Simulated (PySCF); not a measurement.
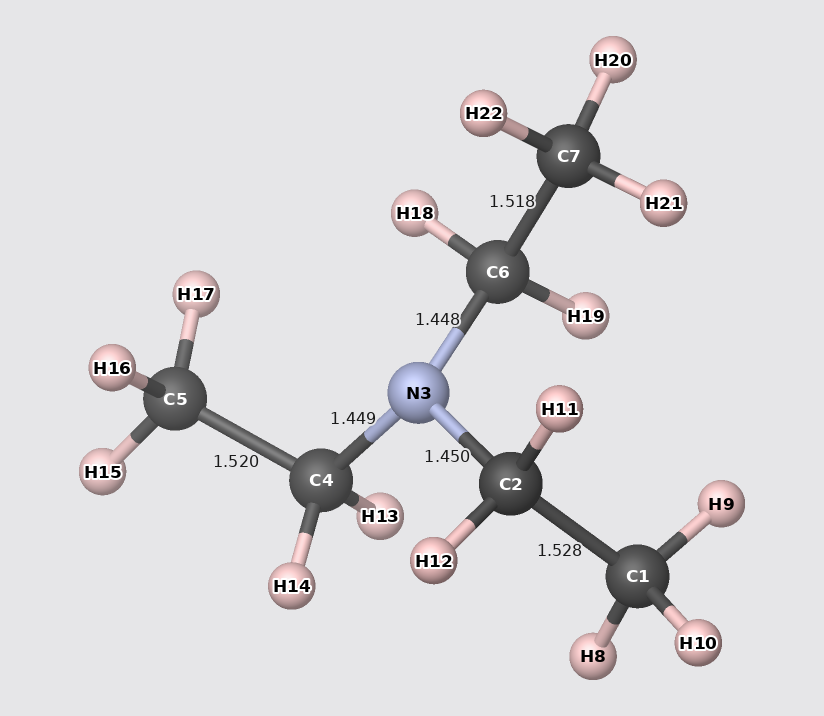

The numbers beside the sticks are distances in Å. Sticks don't show bond order. Computed geometry: PBE0-D3(BJ)/def2-SVP optimisation. No frequency run is at hand to confirm it as a minimum.

Question: Which of the marked bonds are single, double, triple or aromatic?

Answer: C1–C2 single; C2–N3 single; N3–C4 single; N3–C6 single; C4–C5 single; C6–C7 single.

Question: Write the SMILES.

Answer: CCN(CC)CC

The PBE0-D3(BJ)/def2-SVP geometry optimisation behind this (22 atoms in its input) needed 3.5 min of wall time on one thread (processor not recorded).
